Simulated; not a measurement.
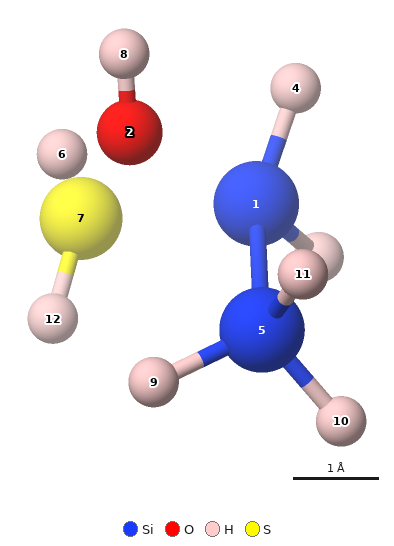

**Figure 1.** The structure as given in the input (ball-and-stick view, seen at a tilt; atoms are numbered from 1 in the order of the input). Bond lengths as drawn: H–O 0.96 Å, H–S 1.32 Å, H–Si 1.46 to 1.49 Å and Si–Si 2.31 Å.

# Si$_{2}$H$_{8}$SO: geometry relaxation (part 1 of 2)

System: Si$_{2}$H$_{8}$SO.
Method: RKS PBE0-D4/def2-SVP.

The input holds or restrains some coordinates. It belongs to a series of runs on one base structure; here: pulled along the bonds that form and break, towards end B. Figures and captions count atoms from 1; the log counts them from 0 in places.

**Log**
```
The last accepted step is kept in [file] (removed where the run ends without a failure and the disk answers)
Engine: dft, x86_64-unknown-linux-gnu
Functional definition: PBE0
  parameter a = 0.25
  parameter kappa = 0.804
  parameter beta = 0.06672455060314922
  exchange = (1 - a)*pbe_x(kappa = kappa, mu = beta*pi^2/3) + a*exact_x
  correlation = pbe_c(beta = beta)
1104 factors; integrals over basis functions are off by at most 5.7e-4 eV
mean field evaluation 1: about -28740.8053 eV, gradient 4.2e1 eV
mean field evaluation 2: about -28733.7201 eV, gradient 7.4e1 eV
mean field evaluation 4: about -28744.0906 eV, gradient 2.8e0 eV
mean field evaluation 8: about -28744.1151 eV, gradient 2.2e-2 eV
mean field -28744.11508550 eV, -1056.3267459311 hartree, gradient 1.5e-5 eV, S^2 0.000000; 0 other end points of the search recorded, 0 dependent functions left out
the calculation of the forces begins
reference -28744.11511340 eV, -1056.3267469564 hartree; 30, 30 occupied and 78, 78 virtual orbitals, 1104 factors
relax step   1: F+E_penalty+E_count = -28744.36539502 eV  Δ(F+E_penalty+E_count) = +0.000e0 eV  max|allowed force component| = 2.749e0 eV/Å  E_restraint = 29.62168806 eV  max|allowed force component, restraints' pulls added| = 3.052e1 eV/Å  Δτ_max = 0.0000 Å  (24 SCF iters, accepted)
  distance Si 0 - S 6 = 2.5239 Å
  distance H 5 - O 1 = 1.2719 Å
  distance Si 0 - O 1 = 2.0723 Å
  distance H 5 - S 6 = 1.7907 Å
these checks for a lower state are left out or cut short: starts, cluster_reference, orbital_swaps, neighbouring_geometries, increment
1104 factors; integrals over basis functions are off by at most 5.9e-4 eV
mean field evaluation 16: about -28743.6383 eV, gradient 1.6e1 eV
mean field -28744.70579805 eV, -1056.3484542170 hartree, gradient 6.7e-5 eV, S^2 0.000000; 0 other end points of the search recorded, 0 dependent functions left out
the calculation of the forces begins
reference -28744.70582561 eV, -1056.3484552297 hartree; 30, 30 occupied and 78, 78 virtual orbitals, 1104 factors
relax step   2: F+E_penalty+E_count = -28744.95266667 eV  Δ(F+E_penalty+E_count) = -5.873e-1 eV  max|allowed force component| = 3.804e0 eV/Å  E_restraint = 12.95689215 eV  max|allowed force component, restraints' pulls added| = 1.945e1 eV/Å  Δτ_max = 0.1948 Å  (28 SCF iters, accepted)
  distance Si 0 - S 6 = 2.4345 Å
  distance H 5 - O 1 = 1.1000 Å
  distance Si 0 - O 1 = 2.3828 Å
  distance H 5 - S 6 = 2.1130 Å
these checks for a lower state are left out or cut short: starts, cluster_reference, orbital_swaps, neighbouring_geometries, increment
1104 factors; integrals over basis functions are off by at most 6.2e-4 eV
mean field -28744.98268772 eV, -1056.3586297245 hartree, gradient 4.0e-5 eV, S^2 0.000000; 0 other end points of the search recorded, 0 dependent functions left out
the calculation of the forces begins
reference -28744.98271568 eV, -1056.3586307521 hartree; 30, 30 occupied and 78, 78 virtual orbitals, 1104 factors
relax step   3: F+E_penalty+E_count = -28745.22681958 eV  Δ(F+E_penalty+E_count) = -2.742e-1 eV  max|allowed force component| = 4.426e0 eV/Å  E_restraint = 3.47797862 eV  max|allowed force component, restraints' pulls added| = 9.672e0 eV/Å  Δτ_max = 0.1950 Å  (27 SCF iters, accepted)
  distance Si 0 - S 6 = 2.3168 Å
  distance H 5 - O 1 = 0.9541 Å
  distance Si 0 - O 1 = 2.6941 Å
  distance H 5 - S 6 = 2.4036 Å
these checks for a lower state are left out or cut short: starts, cluster_reference, orbital_swaps, neighbouring_geometries, increment
1104 factors; integrals over basis functions are off by at most 6.5e-4 eV
mean field evaluation 32: about -28745.3534 eV, gradient 1.5e-3 eV
mean field -28745.35342418 eV, -1056.3722540381 hartree, gradient 1.0e-5 eV, S^2 0.000000; 0 other end points of the search recorded, 0 dependent functions left out
the calculation of the forces begins
reference -28745.35345251 eV, -1056.3722550794 hartree; 30, 30 occupied and 78, 78 virtual orbitals, 1104 factors
relax step   4: F+E_penalty+E_count = -28745.59417021 eV  Δ(F+E_penalty+E_count) = -3.674e-1 eV  max|allowed force component| = 2.491e0 eV/Å  E_restraint = 0.40588121 eV  max|allowed force component, restraints' pulls added| = 3.415e0 eV/Å  Δτ_max = 0.1951 Å  (27 SCF iters, accepted)
  distance Si 0 - S 6 = 2.2122 Å
  distance H 5 - O 1 = 0.9510 Å
  distance Si 0 - O 1 = 2.9372 Å
  distance H 5 - S 6 = 2.5804 Å
these checks for a lower state are left out or cut short: starts, cluster_reference, orbital_swaps, neighbouring_geometries, increment
1104 factors; integrals over basis functions are off by at most 6.6e-4 eV
mean field -28745.68785853 eV, -1056.3845442739 hartree, gradient 2.1e-5 eV, S^2 0.000000; 0 other end points of the search recorded, 0 dependent functions left out
the calculation of the forces begins
reference -28745.68788677 eV, -1056.3845453117 hartree; 30, 30 occupied and 78, 78 virtual orbitals, 1104 factors
relax step   5: F+E_penalty+E_count = -28745.92904618 eV  Δ(F+E_penalty+E_count) = -3.349e-1 eV  max|allowed force component| = 4.932e-1 eV/Å  E_restraint = 0.00326258 eV  max|allowed force component, restraints' pulls added| = 6.001e-1 eV/Å  Δτ_max = 0.1942 Å  (26 SCF iters, accepted)
  distance Si 0 - S 6 = 2.1711 Å
  distance H 5 - O 1 = 0.9660 Å
  distance Si 0 - O 1 = 3.0663 Å
  distance H 5 - S 6 = 2.6521 Å
these checks for a lower state are left out or cut short: starts, cluster_reference, orbital_swaps, neighbouring_geometries, increment
1104 factors; integrals over basis functions are off by at most 6.6e-4 eV
mean field -28745.77055282 eV, -1056.3875832329 hartree, gradient 1.2e-5 eV, S^2 0.000000; 0 other end points of the search recorded, 0 dependent functions left out
the calculation of the forces begins
reference -28745.77058095 eV, -1056.3875842669 hartree; 30, 30 occupied and 78, 78 virtual orbitals, 1104 factors
relax step   6: F+E_penalty+E_count = -28746.01817323 eV  Δ(F+E_penalty+E_count) = -8.913e-2 eV  max|allowed force component| = 3.592e-1 eV/Å  E_restraint = 0.00128709 eV  max|allowed force component, restraints' pulls added| = 3.013e-1 eV/Å  Δτ_max = 0.2000 Å  (26 SCF iters, accepted)
  distance Si 0 - S 6 = 2.1676 Å
  distance H 5 - O 1 = 0.9682 Å
  distance Si 0 - O 1 = 3.0703 Å
  distance H 5 - S 6 = 2.6550 Å
these checks for a lower state are left out or cut short: starts, cluster_reference, orbital_swaps, neighbouring_geometries, increment
1104 factors; integrals over basis functions are off by at most 6.3e-4 eV
mean field -28745.78181577 eV, -1056.3879971389 hartree, gradient 7.6e-6 eV, S^2 0.000000; 0 other end points of the search recorded, 0 dependent functions left out
the calculation of the forces begins
reference -28745.78184375 eV, -1056.3879981670 hartree; 30, 30 occupied and 78, 78 virtual orbitals, 1104 factors
relax step   7: F+E_penalty+E_count = -28746.03223067 eV  Δ(F+E_penalty+E_count) = -1.406e-2 eV  max|allowed force component| = 5.098e-1 eV/Å  E_restraint = 0.00315129 eV  max|allowed force component, restraints' pulls added| = 7.043e-1 eV/Å  Δτ_max = 0.1950 Å  (27 SCF iters, accepted)
  distance Si 0 - S 6 = 2.1670 Å
  distance H 5 - O 1 = 0.9751 Å
  distance Si 0 - O 1 = 3.0805 Å
  distance H 5 - S 6 = 2.6650 Å
these checks for a lower state are left out or cut short: starts, cluster_reference, orbital_swaps, neighbouring_geometries, increment
1104 factors; integrals over basis functions are off by at most 5.9e-4 eV
mean field -28745.80070676 eV, -1056.3886913699 hartree, gradient 4.9e-5 eV, S^2 0.000000; 0 other end points of the search recorded, 0 dependent functions left out
the calculation of the forces begins
reference -28745.80073474 eV, -1056.3886923980 hartree; 30, 30 occupied and 78, 78 virtual orbitals, 1104 factors
relax step   8: F+E_penalty+E_count = -28746.05110483 eV  Δ(F+E_penalty+E_count) = -1.887e-2 eV  max|allowed force component| = 2.089e-1 eV/Å  E_restraint = 0.00072704 eV  max|allowed force component, restraints' pulls added| = 9.072e-2 eV/Å  Δτ_max = 0.1129 Å  (23 SCF iters, accepted)
  distance Si 0 - S 6 = 2.1659 Å
  distance H 5 - O 1 = 0.9690 Å
  distance Si 0 - O 1 = 3.0713 Å
  distance H 5 - S 6 = 2.6567 Å
1104 factors; integrals over basis functions are off by at most 5.9e-4 eV
mean field evaluation 64: about -28738.7466 eV, gradient 6.3e1 eV
```

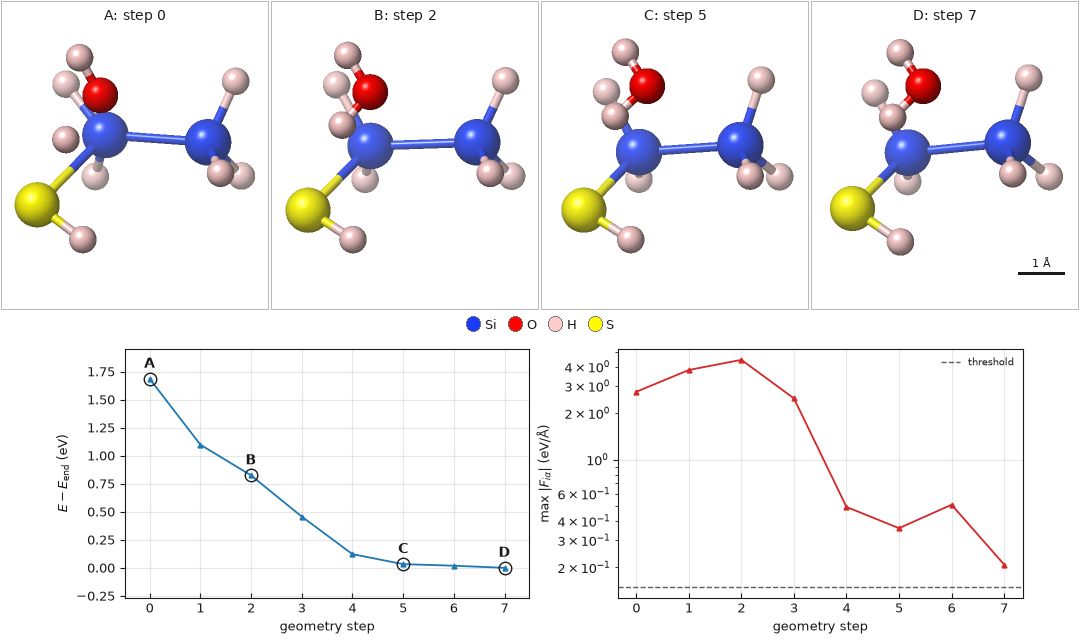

**Figure 2.** Frames of the restrained relaxation (ball-and-stick view, seen at a tilt) above the curves, on which the letters mark them (the first geometry is step 0 here and step 1 in the log).

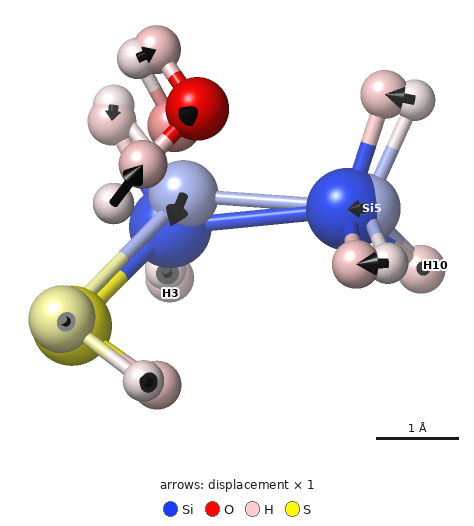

**Figure 3.** Start (faint) and end (solid) with the displacements as black arrows, at true length (ball-and-stick view, seen at a tilt). The two geometries are laid on each other by the best rigid fit. The largest move after the best rigid fit is that of H6, 0.71 Å. By element the largest moves are H 0.71 Å, O 0.65 Å, Si 0.49 Å, S 0.32 Å. Distances before and after: Si1–S7 2.524 → 2.166 Å, O2–H6 1.272 → 0.969 Å, Si1–Si5 2.312 → 2.348 Å, Si5–H10 1.467 → 1.501 Å. New bonds form: O2–H6 (1.27 → 0.97 Å). Among the angles that change: H3–Si1–S7 87.6° → 108.1°, H4–Si1–Si5 133.6° → 113.7°, H3–Si1–H4 98.8° → 106.2°. The energy falls by 1.686 eV in 7 geometry steps. Largest force component: 2.7 eV/Å at the start, 0.21 eV/Å at the end. (Atoms are counted from 1 in the order of the input.)

```
mean field -28745.80070676 eV, -1056.3886913699 hartree, gradient 4.9e-5 eV, S^2 0.000000; 1 other end points of the search recorded, 0 dependent functions left out
the calculation of the forces begins
reference -28745.80073474 eV, -1056.3886923980 hartree; 30, 30 occupied and 78, 78 virtual orbitals, 1104 factors
Total energy: -28746.05113281 eV, -1056.3978943574 hartree
Atom 0 at    -0.713172    -1.087256     0.114930 Å, force    -0.178695     0.010045     0.104139 eV/Å
Atom 1 at     1.868177     0.504223     0.601762 Å, force     0.033187    -0.015669     0.029181 eV/Å
Atom 2 at    -2.053315    -1.738151    -0.025559 Å, force    -0.031566     0.031947     0.027241 eV/Å
Atom 3 at    -0.095941    -1.666290     1.346619 Å, force     0.041779    -0.011353    -0.012399 eV/Å
Atom 4 at    -0.881585     1.254514     0.156037 Å, force    -0.035771    -0.005418    -0.090720 eV/Å
Atom 5 at     2.072548    -0.094716    -0.131992 Å, force    -0.068874    -0.037854     0.022736 eV/Å
Atom 6 at     0.525945    -1.732791    -1.540012 Å, force     0.208920     0.009147    -0.019778 eV/Å
Atom 7 at     2.003235    -0.038652     1.387493 Å, force     0.028869     0.010802    -0.052501 eV/Å
Atom 8 at    -0.035192     1.852976    -0.918166 Å, force    -0.008365    -0.006865     0.018134 eV/Å
Atom 9 at    -2.305775     1.594558    -0.173378 Å, force    -0.021156     0.017838     0.021767 eV/Å
```

Cost: the PBE0-D4/def2-SVP relaxation behind this (12 atoms in its input) took 17 s of wall time on 2 threads of Intel Xeon Platinum 8488C (Sapphire Rapids), with a peak memory of 0.26 GiB. Launch command: `dft run input.yaml --threads 2 --pin off --max-ram 3072MiB --backend cpu --events-out ev --progress --plain --runs-dir out`. The host was shared, so the time is rough. The program was a development build.
